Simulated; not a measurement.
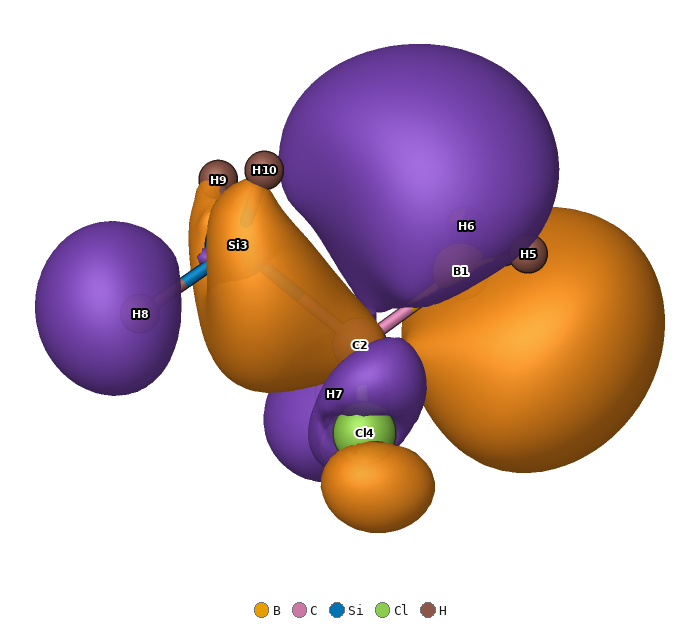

*CH6BClSi (SMILES BC([SiH3])Cl). The LUMO at ±0.05 Å⁻³ᐟ² (orange and purple are the two phases), seen at an oblique angle.*

Geometry: PBE0-D4/def2-TZVP.

Computed with an electronic-structure code, RKS PBE0-D4/def2-TZVPP.

```
atom    x (Å)    y (Å)    z (Å)
   B  -0.7224   1.2657  -0.4562
   C  -0.6399  -0.2592  -0.3840
  Si   0.9055  -0.6478   0.6773
  Cl  -0.4163  -1.1373  -1.9282
   H  -0.3618   1.8710  -1.4185
   H  -1.0838   1.8462   0.5269
   H  -1.4661  -0.7270   0.1590
   H   1.0547  -2.1211   0.7167
   H   0.7119  -0.1154   2.0507
   H   2.1013  -0.0263   0.0593
```

### Where does this orbital lie, and at what energy?

It lies mainly on B1 (about 55 %), Si3 (about 10 %), C2 (about 10 %), H5 (about 5 %) and H6 (about 5 %). Its energy is −1.80 eV.

A run of the PBE0-D4/def2-TZVPP single point behind this (10 atoms in its input) needed 7.5 s on 2 threads of Intel Xeon Platinum 8259CL. The host was shared, and the program was a development build.
